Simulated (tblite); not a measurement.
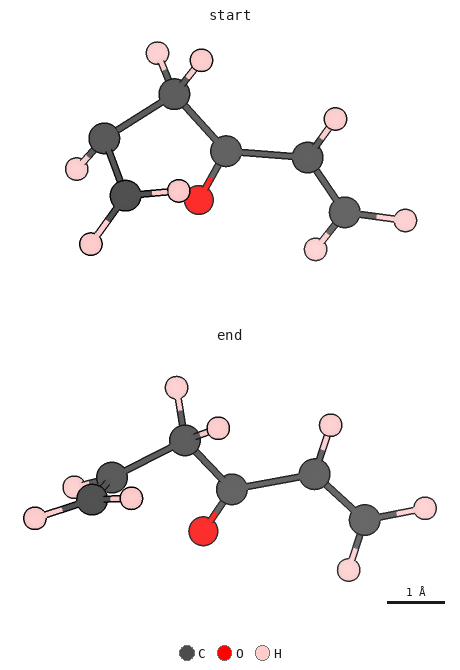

The structure of C6H8O (charge +1, multiplicity 2) before (top) and after (bottom) a relaxation, at one scale.

Style: ball-and-stick. Shown at a tilt.

Computed with tblite, GFN2-xTB geometry optimisation, gas phase. 

Summarise the run.

The largest move after the best rigid fit is that of an H atom, 1.29 Å. Largest moves by element: H 1.29 Å, C 0.70 Å, O 0.27 Å. Among the contacts that change: C–C 1.500 → 1.342 Å, C–O 1.282 → 1.183 Å, C–C 1.471 → 1.562 Å, C–C 1.528 → 1.471 Å. Among the angles between lasting bonds that change: C–C–C 124.8° → 110.6°, C–C–H 108.0° → 120.8°, C–C–C 110.7° → 123.2°. Among other motions, groups turn about C–C by about 20°. The energy falls by 176.1 kJ/mol in 131 geometry steps.

Cost: the GFN2-xTB geometry optimisation behind this (15 atoms in its input) took 0.55 s on one thread of Arm Neoverse V2, with a peak memory of 0.18 GiB. The host was shared with other jobs, which can slow a run.
